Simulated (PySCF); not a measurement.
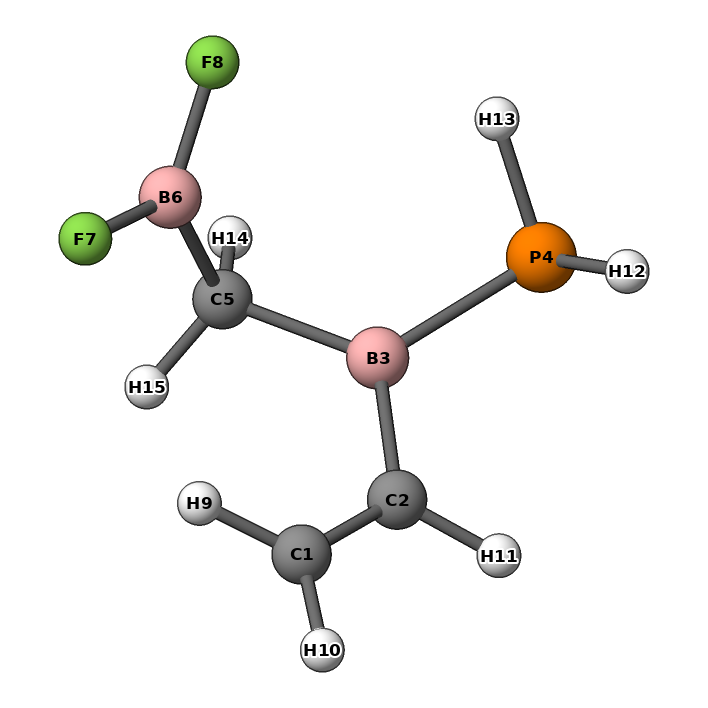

The questions are on isotropic NMR shieldings of the F atoms. Computed geometry: GFN2-xTB optimisation. No frequency run is at hand to confirm it as a minimum. Properties computed with GIAO PBE0/pcSseg-1 NMR shielding, non-relativistic, gas phase (PySCF 2.14.0).

List the isotropic NMR shieldings of the F atoms.

```json
{"atom": "F7", "σ (ppm)": "240.0"}
{"atom": "F8", "σ (ppm)": "235.5"}
```

The geometry is semi-empirical. Around B, P such bond lengths and angles can be off by a tenth of an ångström or more and by several degrees, and values that hang on the shape move with them.

Timing: the PBE0/pcSseg-1 NMR shielding run behind this (15 atoms in its input) needed 57 s on one thread of Intel Xeon at 2.5 GHz, with a peak memory of 0.81 GiB. The host was shared with other jobs.
